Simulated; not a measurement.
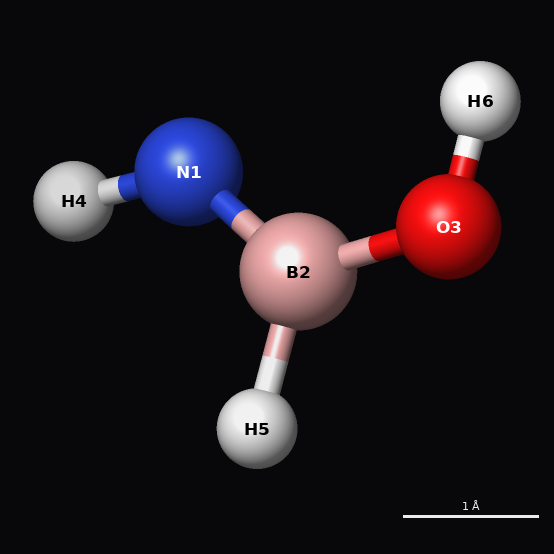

Simulated data, not a measurement (program: the program).

Orthographic view with a scale bar. Charge 0, doublet. Geometry: atoms displaced at random (about 0.015 Å) from a stationary point of GFN2-xTB.

Write Cartesian coordinates in Å in the frame of the picture: x to the right, y up, z towards the viewer, origin at the mean of the atomic positions.

```xyz
6
BH3NO
N   -0.76   0.46  -0.64
B    0.05  -0.28   0.12
O    1.17   0.05   0.80
H   -1.62   0.24  -1.17
H   -0.25  -1.45   0.17
H    1.41   0.98   0.72
```

The CCSD(T)/def2-TZVPP run behind this (6 atoms in its input) took 1.9 min of wall time on 4 threads (processor not recorded). The program was a development build.
